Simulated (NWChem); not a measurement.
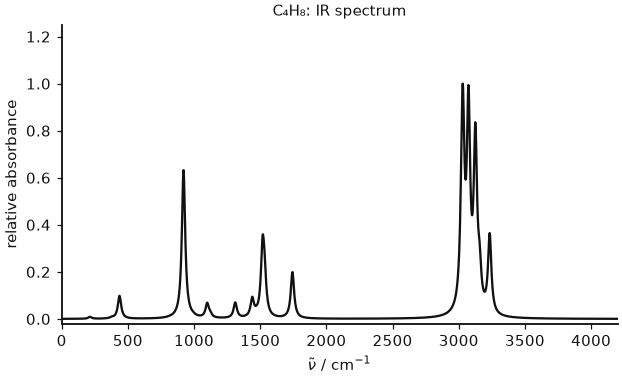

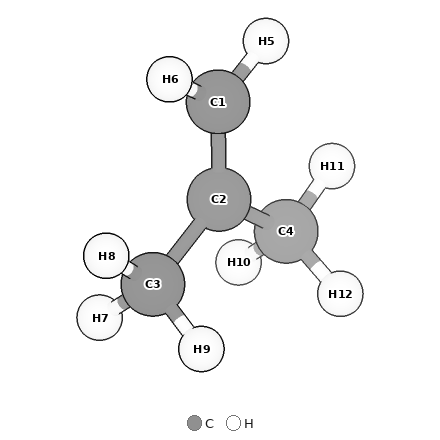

Infrared spectrum of C₄H₈, SMILES C=C(C)C. Unscaled harmonic wavenumbers and double-harmonic intensities, B3LYP/6-31G(d) with NWChem, at a geometry relaxed at this level, isolated molecule. Modes within 2 cm⁻¹ of each other count as one line, with their intensities summed. Lorentzian lines of 30 cm⁻¹ full width. Close modes add up in the curve.

> Which lines are the most intense?

3073.6 cm⁻¹ (56.0 km/mol), 3125.6 cm⁻¹ (48.1 km/mol) and 3031.2 cm⁻¹ (42.8 km/mol).

> Which is the highest mode?

3233.7 cm⁻¹ (22.4 km/mol).

> List the modes.

| cm⁻¹ | km/mol |
| --- | --- |
| 178.2 | 0.0 |
| 213.2 | 0.5 |
| 378.3 | 0.3 |
| 437.0 (×2) | 6.5 |
| 710.0 | 0.0 |
| 820.4 | 0.1 |
| 920.7 | 42.3 |
| 974.8 | 0.1 |
| 995.6 | 0.2 |
| 1036.4 | 0.0 |
| 1099.4 | 4.0 |
| 1122.0 | 0.9 |
| 1311.4 | 4.4 |
| 1439.8 | 5.2 |
| 1442.6 | 0.0 |
| 1470.9 | 0.5 |
| 1501.7 | 0.0 |
| 1516.1 | 3.9 |
| 1518.6 | 14.8 |
| 1532.9 | 9.4 |
| 1743.5 | 13.2 |
| 3025.0 | 19.2 |
| 3031.2 | 42.8 |
| 3070.2 | 0.0 |
| 3073.6 | 56.0 |
| 3125.6 (×2) | 48.1 |
| 3157.2 | 9.8 |
| 3233.7 | 22.4 |

Note: double-zeta basis.

The NWChem run behind this (12 atoms in its input) took 4.9 min (wall time) on one thread of Intel Xeon Platinum 8259CL (Skylake/Cascade Lake). Command: `nwchem c4h8.nw > c4h8.out`. The host was shared with other jobs, which can slow a run.
